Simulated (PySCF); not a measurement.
```xyz
16

N    -1.4657   -2.1664    1.6131
C    -1.3082   -1.3106    0.8736
C    -1.0934   -0.2233   -0.0527
C    -0.2138   -0.6920   -1.2259
O     1.0697   -1.0626   -0.8319
Si    1.9075   -0.3122    0.3524
O     0.8458    0.6223    1.1886
C    -0.4166    0.9508    0.7007
C    -0.3529    2.0931   -0.1994
N    -0.2872    2.9737   -0.9239
H    -2.0618    0.1095   -0.4434
H    -0.1562    0.1197   -1.9637
H    -0.6732   -1.5667   -1.7013
H     2.3354   -1.3274    1.2896
H     2.8983    0.5657   -0.2553
H    -1.0352    1.2353    1.5680
```

Geometry: GFN2-xTB.

Theory: PySCF 2.14.0, PBE0/pcSseg-1, SCF density, gas phase, non-relativistic.

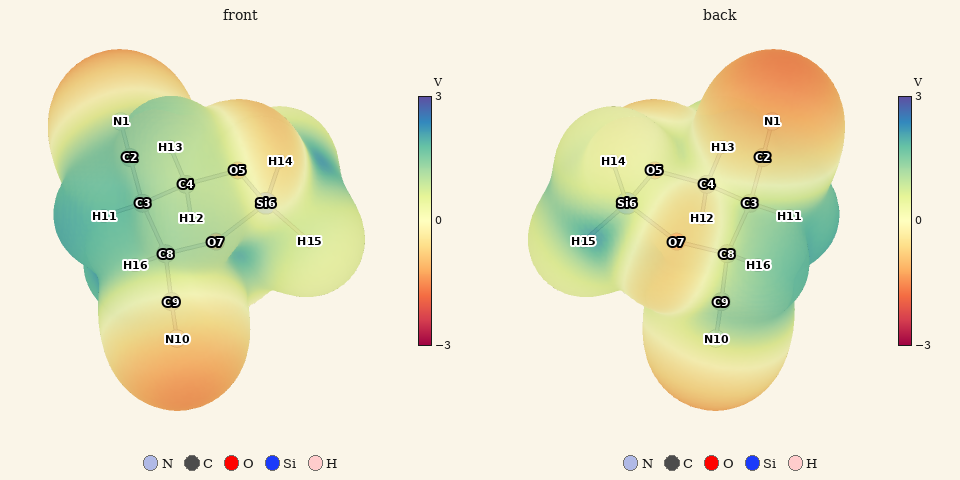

C₅H₆N₂O₂Si. The electrostatic potential painted on the density surface at 0.002 e/bohr³, seen from the front and from behind; the colour scale runs from red (negative) to blue (positive).

> Which sites attract a positive test charge, and which a negative one?

A positive charge is drawn to the negative regions and a negative charge to the positive ones. The most negative region (about −1.5 V) lies over N1, the most positive (about +2.0 V) over C3, Si6, C8 and C9. N1 is a likely acceptor of a hydrogen bond.

The PBE0/pcSseg-1 NMR shielding run behind this (16 atoms in its input) took 48 s on one thread of Arm Neoverse V1, with a peak memory of 0.93 GiB. The host was shared, so the time is rough.
